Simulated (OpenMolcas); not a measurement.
# [AlH3]− (SMILES [AlH3-]): a chain of runs

We compute a series of 9 runs (ROHF/3-21G, CASSCF(7,7)/3-21G, CASPT2(7,7)/3-21G, CASPT2[IPEA 0](7,7)/3-21G, SC-NEVPT2(7,7)/3-21G, PC-NEVPT2(7,7)/3-21G, MC-PDFT[tPBE](7,7)/3-21G, MRCI(7,7)/3-21G, and more) of [AlH3]−. 

The results are computed with OpenMolcas 26.06.

### Step 1. The molecule

The species is [AlH3]− (4 atoms), meant as a doublet with charge -1. SMILES: `[AlH3-]`. The Al1–H3 distance was set to 2.949 Å, away from the relaxed value. At this shape a bond of the SMILES string is far longer than usual.

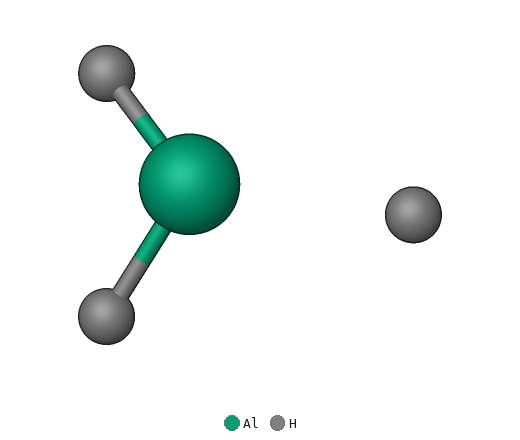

Viewed from a chosen angle; aluminium teal, hydrogen grey.

### Step 2. A single-point energy at ROHF/3-21G (run 1)

step1.input reads:

```
* AlH3 Hartree-Fock

&gateway
 baslib=$CurrDir
 coord
 4
 angstrom
 Al       0.730755       1.309784      -0.575588
 H        1.363735       1.608504       0.956112
 H       -1.350110      -0.683860       0.050500
 H        1.931065       0.328874      -1.236018
 basis=3-21G
 group=NoSym

&seward

&scf
 uhf
 charge=-1
 spin=2
 prorbitals=1 1

&rasscf
 fileorb=$Project.UnaOrb
 spin=2
 nactel=1 0 0
 inactive=8
 ras2=1
 outorbitals=Canonical
 orblisting=Nothing
```

The basis set 3-21G is read from a file made from the Basis Set Exchange's data (not shown).

On the command line:

```bash
export MOLCAS_MEM=1860
pymolcas step1.input > step1.log
```

Output:

```text
--- Start Module: gateway ---
[...]
--- Stop Module: gateway /rc=_RC_ALL_IS_WELL_ ---
[...]
      Basis functions           19
[...]
--- Start Module: scf ---
[...]
       Convergence after  21 Iterations
[...]
::    Total SCF energy                               -242.1943178197
[...]
      Total spin, S                                     0.6562717292
[...]
--- Stop Module: scf /rc=_RC_ALL_IS_WELL_ ---
--- Start Module: rasscf ---
[...]
      Number of active orbitals                  1
[...]
      Spin quantum number                      0.5
[...]
      Active orbitals                            1
[...]
      Number of CSFs                             1
[...]
      Number of root(s) required                 1
[...]
      Convergence after 22 iterations
[...]
      printout of CI-coefficients larger than  0.05 for root  1
      energy=    -242.185250
      conf/sym  1     Coeff  Weight
             1  u   1.00000 1.00000
      Natural orbitals and occupation numbers for root  1
      sym 1:   1.000000
      ************************************************************************************************************************
      *                                                    Final results                                                     *
[...]
::    RASSCF root number  1 Total energy:   -242.18525001
[...]
      Total electronic charge=   17.000000
      Total            charge=   -1.000000
[...]
      Dipole Moment (debye):
      Origin of the operator (angstrom)=    0.7224    1.2199   -0.5253
                   X=  3.0769E+00               Y=  4.8532E+00               Z= -2.0355E+00           Total=  6.0962E+00
      Center of Charge (angstrom)
[...]
--- Stop Module: rasscf /rc=_RC_ALL_IS_WELL_ ---
[...]
```

Run time: 2.7 s. Hardware: 1 thread of Arm Neoverse V1, shared host; peak memory 0.37 GiB.

### Step 3. The energy at CASSCF(7,7)/3-21G (run 2)

step2.input reads:

```
&GATEWAY
  BasLib
  $CurrDir
  Coord
  4
  angstrom
  Al       0.730755       1.309784      -0.575588
  H        1.363735       1.608504       0.956112
  H       -1.350110      -0.683860       0.050500
  H        1.931065       0.328874      -1.236018
  Basis
  3-21G
  Group
  NoSym

&SEWARD

&RASSCF
  FileOrb
  $CurrDir/step1.RasOrb
  Spin
  2
  Nactel
  7 0 0
  Inactive
  5
  Ras2
  7
  OrbListing
  Nothing
```

The basis set 3-21G is read from a file made from the Basis Set Exchange's data (not shown).

On the command line:

```bash
export MOLCAS_MEM=1860
pymolcas step2.input > step2.log
```

Output:

```text
--- Start Module: gateway ---
[...]
--- Stop Module: gateway /rc=_RC_ALL_IS_WELL_ ---
--- Start Module: seward ---
[...]
      Basis functions           19
--- Stop Module: seward /rc=_RC_ALL_IS_WELL_ ---
--- Start Module: rasscf ---
[...]
      Number of active orbitals                  7
[...]
      Spin quantum number                      0.5
[...]
      Active orbitals                            7
[...]
      Number of CSFs                           784
[...]
      Number of root(s) required                 1
[...]
      Convergence after 12 iterations
[...]
      printout of CI-coefficients larger than  0.05 for root  1
      energy=    -242.247553
      conf/sym  1111111     Coeff  Weight
             1  222u000  -0.94379 0.89074
            17  2202u00  -0.12739 0.01623
            53  22u0200   0.07969 0.00635
            80  220u200  -0.23198 0.05382
           110  202u020  -0.06267 0.00393
           115  202u002  -0.06190 0.00383
[...]
      Natural orbitals and occupation numbers for root  1
      sym 1:   1.978051   1.964829   1.845422   1.011650   0.145108   0.026197   0.028744
      ************************************************************************************************************************
      *                                                    Final results                                                     *
[...]
::    RASSCF root number  1 Total energy:   -242.24755296
[...]
      Total electronic charge=   17.000000
      Total            charge=   -1.000000
[...]
      Dipole Moment (debye):
      Origin of the operator (angstrom)=    0.7224    1.2199   -0.5253
                   X=  1.6007E+00               Y=  2.8105E+00               Z= -1.2248E+00           Total=  3.4585E+00
      Center of Charge (angstrom)
[...]
--- Stop Module: rasscf /rc=_RC_ALL_IS_WELL_ ---
[...]
```

Wall time 2 s (1 thread of Arm Neoverse V1, shared host); peak memory 0.37 GiB.

Runs 3 to 8 aren't shown in full; the table further down has their settings and results.

### Step 4. A single-point energy at MRACPF(7,7)/3-21G (run 9)

step9.inp reads:

```
* AlH3 MR-ACPF
&GATEWAY
BasLib
$CurrDir
Coord
4
angstrom
Al       0.730755       1.309784      -0.575588
H        1.363735       1.608504       0.956112
H       -1.350110      -0.683860       0.050500
H        1.931065       0.328874      -1.236018
Basis
3-21G
Group
NoSym
&SEWARD
&RASSCF
FileOrb
$CurrDir/step2.RasOrb
Spin
2
Nactel
7 0 0
Inactive
5
Ras2
7
OrbListing
Nothing
&MOTRA
LumOrb
Frozen
5
&GUGA
Electrons
7
Spin
2
Inactive
0
Active
7
CIAll
1
&MRCI
ACPF
```

The basis set 3-21G is read from a file made from the Basis Set Exchange's data (not shown).

On the command line:

```bash
export MOLCAS_MEM=1860
pymolcas step9.inp > step9.log
```

Output:

```text
--- Start Module: gateway ---
[...]
--- Stop Module: gateway /rc=_RC_ALL_IS_WELL_ ---
[...]
      Basis functions           19
[...]
      Number of active orbitals                  7
[...]
      Spin quantum number                      0.5
[...]
      Active orbitals                            7
[...]
      Number of CSFs                           784
[...]
      Number of root(s) required                 1
[...]
      Convergence after  7 iterations
[...]
      printout of CI-coefficients larger than  0.05 for root  1
      energy=    -242.247553
      conf/sym  1111111     Coeff  Weight
             1  222u000   0.94380 0.89075
            17  2202u00   0.12738 0.01623
            53  22u0200  -0.07969 0.00635
            80  220u200   0.23197 0.05381
           110  202u020   0.06267 0.00393
           115  202u002   0.06190 0.00383
[...]
      Natural orbitals and occupation numbers for root  1
      sym 1:   1.978050   1.964830   1.845443   1.011647   0.145090   0.026196   0.028744
      ************************************************************************************************************************
      *                                                    Final results                                                     *
[...]
::    RASSCF root number  1 Total energy:   -242.24755296
[...]
      Dipole Moment (debye):
      Origin of the operator (angstrom)=    0.7224    1.2199   -0.5253
                   X=  1.6010E+00               Y=  2.8108E+00               Z= -1.2249E+00           Total=  3.4590E+00
      Center of Charge (angstrom)
[...]
      *** WARNING: Default frozen orbitals is overwritten by user input.
      *** Default values:   2
[...]
--- Start Module: guga ---
[...]
--- Stop Module: guga /rc=_RC_ALL_IS_WELL_ ---
--- Start Module: mrci ---
[...]
       USE THE DEFAULT ACPF G-VALUE GFAC=  0.28571428571428570
[...]
      Total electronic charge=   17.000000
      Total            charge=   -1.000000
[...]
  ACPF State   1     Total energy:   -242.26581747
[...]
--- Stop Module: mrci /rc=_RC_ALL_IS_WELL_ ---
[...]
```

Run time: 8.1 s. Hardware: 1 thread of Arm Neoverse V1, shared host; peak memory 0.37 GiB.

### Step 5. All runs side by side

```
run                      level   active rule  inactive  energy (Eh)  wall time
  1                 ROHF/3-21G             –         –  -242.185250      2.7 s
  2          CASSCF(7,7)/3-21G  full valence         5  -242.247553        2 s
  3          CASPT2(7,7)/3-21G  full valence         5  -242.260576      2.1 s
  4  CASPT2[IPEA 0](7,7)/3-21G  full valence         5  -242.261420      2.1 s
  5       SC-NEVPT2(7,7)/3-21G  full valence         5  -242.259414      2.3 s
  6       PC-NEVPT2(7,7)/3-21G  full valence         5  -242.259706      2.2 s
  7   MC-PDFT[tPBE](7,7)/3-21G  full valence         5  -242.611686      2.3 s
  8            MRCI(7,7)/3-21G  full valence         5  -242.265598      6.9 s
  9          MRACPF(7,7)/3-21G  full valence         5  -242.265817      8.1 s
```

### Step 6. Results

| quantity | value |
| --- | --- |
| run 9, MRACPF(7,7)/3-21G: total energy | -242.26582 Eh |

**Reading.** Below the ROHF energy at the same shape and in the same basis (3-21G): CASSCF(7,7) -62.3 mEh; CASPT2(7,7) -75.3 mEh; CASPT2[IPEA 0](7,7) -76.2 mEh; SC-NEVPT2(7,7) -74.2 mEh; PC-NEVPT2(7,7) -74.5 mEh; MRCI(7,7) -80.3 mEh. Active-space methods hold only the correlation inside their space unless a perturbation or CI step follows. All runs together took 31 s, the longest 8.1 s.
